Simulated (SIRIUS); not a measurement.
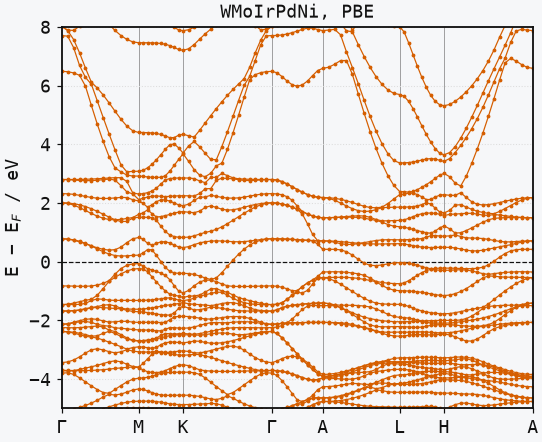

Band structure. Energies are counted from the Fermi level. The path runs straight from each named point to the next.

### What lattice type does the k path imply?

A hexagonal (primitive) lattice: the path Γ–M–K–Γ–A–L–H–A runs through the special points of its Brillouin zone.

System: WMoIrPdNi, space group P3m1, 5 atoms in the cell.

```xyz
5
Lattice="4.1467 0.0000 0.0000 -2.0734 3.5911 0.0000 0.0000 0.0000 5.4163" Properties=species:S:1:pos:R:3 pbc="T T T"
Ni    0.0000    0.0000    0.1203
Mo    2.0734    1.1970    2.4913
Pd    0.0000    2.3941    4.0406
Ir    0.0000    2.3941    1.3888
W     2.0734    1.1970    5.4155
```

Computed with SIRIUS 7.12.0: PBE, all-electron FP-LAPW, collinear spin, ferromagnetic start that ends with little or no moment, no spin-orbit coupling, 4×4×2 k mesh, Fermi-Dirac smearing of 0.05 eV.

### Does this material conduct, going by its bands?

A metal: 1 band crosses the Fermi level along this path.

### Which levels at H lie nearest to the Fermi level?

At H the nearest levels lie 0.22 eV below and 0.49 eV above the Fermi level.

The k mesh is coarse (spacing up to 0.58 Å⁻¹), so the values aren't converged. Spin-orbit coupling is left out, which matters for Ir and W. The cell was built by a generator and needn't be a form met in nature.

A run of the PBE band structure behind this (5 atoms in its input) needed 38 min (wall time) on 2 threads of AMD EPYC 7571. The host was shared, so the time is rough.
